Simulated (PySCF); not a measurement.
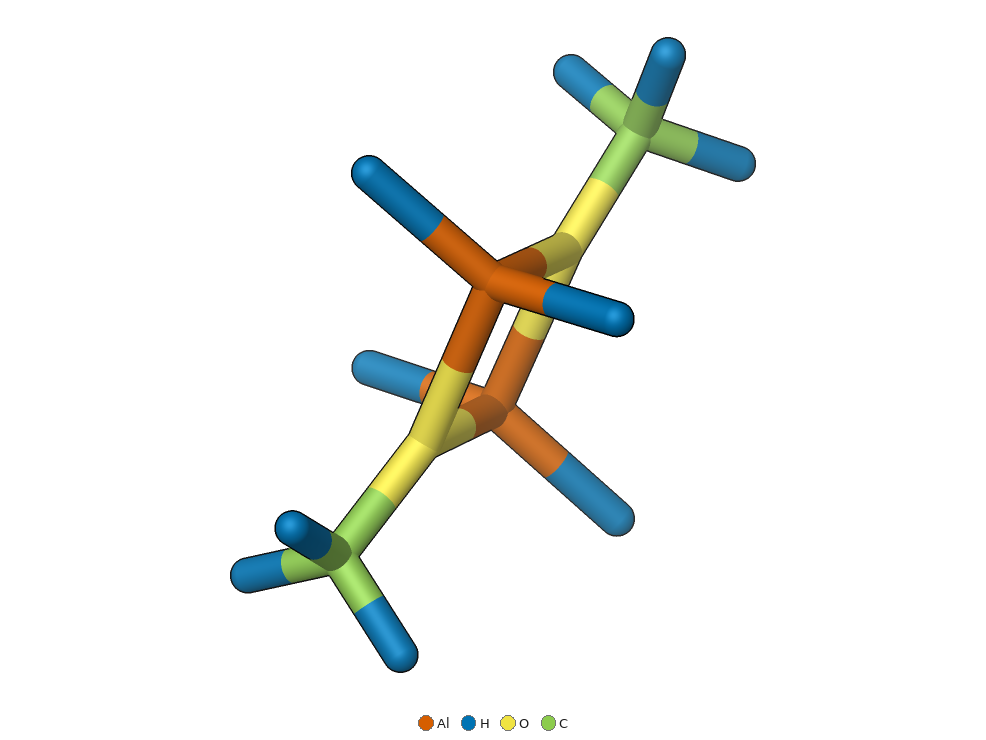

Computed geometry: PBE0-D3(BJ)/def2-SVP optimisation. No frequency run is at hand to confirm it as a minimum. Properties computed with PBE/pcSseg-1 (pcSseg-2 on Al), gas phase (PySCF 2.14.0).

**Estimate the HOMO–LUMO gap.**

5.05 eV.

**Give the HOMO energy (Kohn–Sham orbital) at this level.**

−6.25 eV.

**What is the dipole moment?**

0.13 D.

Run time: the PBE/pcSseg-1 Al:pcSseg-2 NMR shielding run behind this (16 atoms in its input) needed 33 s on one thread of Arm Neoverse V2, with a peak memory of 0.96 GiB. The host was shared with other jobs, which can slow a run.
